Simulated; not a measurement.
## Electronic structure of NH3···C3H6 in real space

```xyz
13

N    -0.5750   -2.2153    0.5654
C    -0.2478    1.1415   -0.1070
C     0.1697    0.6094   -1.4332
H    -1.3147    1.3147    0.0236
C     0.5672    1.3995    0.9080
H     0.1961    1.7822    1.8518
H     1.6391    1.2445    0.8260
H    -0.2682   -1.2963    0.8666
H     0.2377   -2.8193    0.5751
H    -1.2115   -2.5641    1.2715
H    -0.1497    1.2762   -2.2400
H     1.2536    0.4911   -1.4931
H    -0.2966   -0.3640   -1.6145
```

The product side of a reaction path; geometry: PBE0-D4/def2-TZVP.

Theory: RKS PBE0-D4/def2-TZVPP.

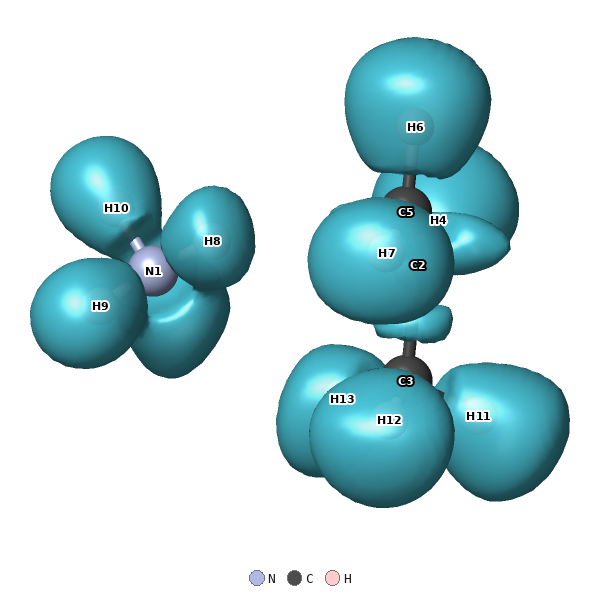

Figure 1. Isosurface of the ELF at 0.8 (cyan), seen at a tilt. Only the valence region is drawn (cores and ρ < 0.01 e/Å³ removed).

> What do the ELF domains correspond to?

At this value the surface marks out two regions between bonded C–C atoms (shared pairs), six regions around hydrogen nuclei and one joined region spread over several atoms (H, N), in which their bonds and any lone pairs are merged. Along the contacts the grid gives the following. C2···H8 (2.63 Å): the ELF dips to about 0.05 between them; a weak contact between the two molecules. C–C (1.33 Å): the ELF peaks at about 0.90 between the atoms (a short, multiple covalent bond).

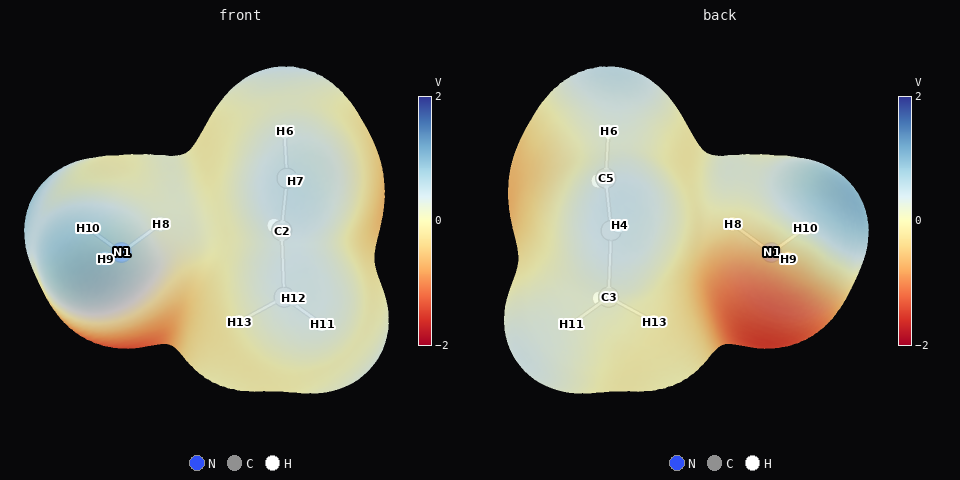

Figure 2. The molecular electrostatic potential painted on the density surface at 0.001 e/bohr³, seen from the front and from behind; the colour scale runs from red (negative) to blue (positive).

> Where is the surface potential most negative and most positive?

The most negative region (about −1.5 V) lies over N1, the most positive (about +1.0 V) over H9 and H10. N1 is a likely acceptor of a hydrogen bond.

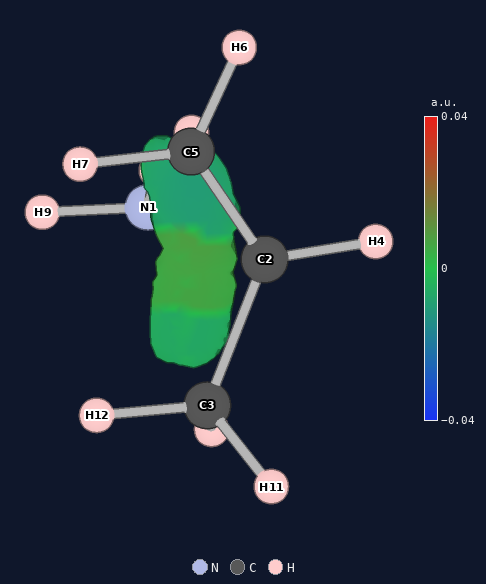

Figure 3. Non-covalent interaction (NCI) plot: the surface where the reduced density gradient is 0.6, for densities under 0.05 a.u., coloured by sign(λ₂)ρ; seen at an oblique angle.

> Identify the weak interactions.

Between H8 on one side and C2 and C5 on the other: a weak contact (green).

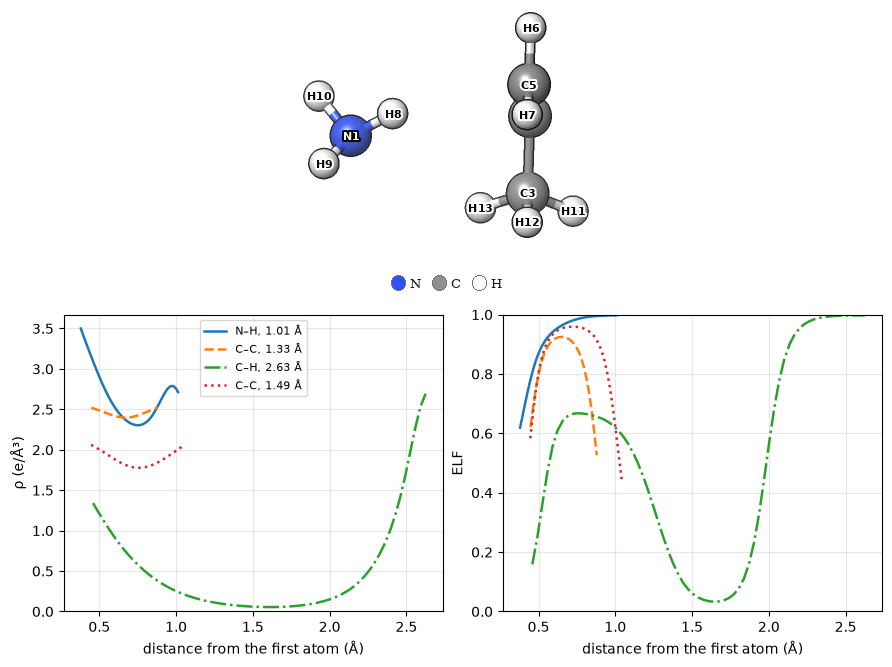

Figure 4. Electron density and electron localisation function along straight lines between neighbouring atoms. The curves leave out the atomic cores. The structure is drawn too.

> What kind of bonding do the profiles show?

N–H (1.01 Å): the density is about 2.9 e/Å³ at the midpoint; the ELF climbs to about 1 towards the hydrogen, as it does in any bond to H: a covalent bond by its length.
C–C (1.33 Å): the density is about 2.4 e/Å³ at the midpoint; the ELF peaks at about 0.90 between the atoms; a short, multiple covalent bond.
C2···H8 (2.63 Å): the density falls to about 0.05 e/Å³ on the way; the ELF dips to about 0.05 between them (a non-bonded, intermolecular contact).
C–C (1.49 Å): ρ is about 1.8 e/Å³ halfway; the ELF peaks at about 0.95 between the atoms: localised, covalent bonding.

Timing: the PBE0-D4/def2-TZVPP run behind this (13 atoms in its input) took 1.6 s of wall time on 4 threads of Arm Neoverse V2. Launch command: `dft run in.yaml --threads 4 --pin off --events-out ev --progress --plain --max-ram 9574MiB`. The host was shared with other jobs. The program was a development build.
